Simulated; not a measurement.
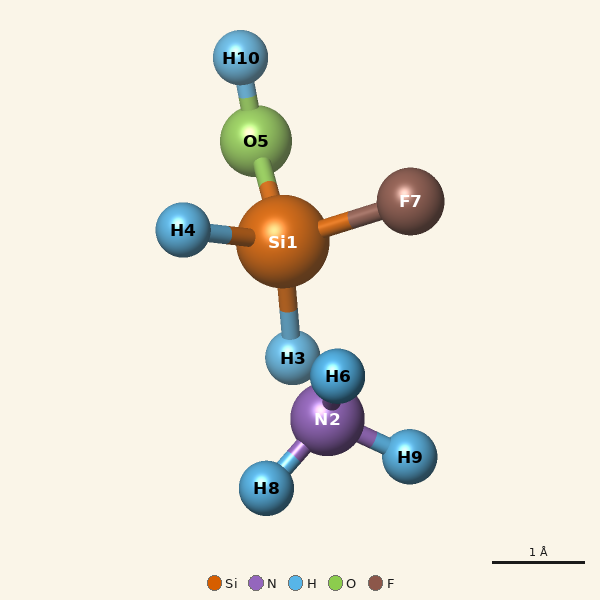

The computed structure is the end point of a PBE0-D4/def2-TZVP optimisation.

Q: Describe the coordination of atom 5.

A: O5 has 2 neighbours (Si1 at 1.65, H10 at 0.96 Å); the arrangement is bent.

Q: What is the geometry at Si1?

A: Si1 has 4 neighbours (H3 at 1.47, H4 at 1.48, O5 at 1.65, F7 at 1.61 Å); the arrangement is tetrahedral.

Q: Describe the coordination of atom 2.

A: N2 has 3 neighbours (H6 at 1.01, H8 at 1.01, H9 at 1.01 Å); the arrangement is trigonal pyramidal.

Run time: the PBE0-D4/def2-TZVP run behind this (10 atoms in its input) needed 1.8 min (wall time) on 4 threads of Intel Xeon at 2.5 GHz. The host was shared, so the time is rough. The program was a development build.
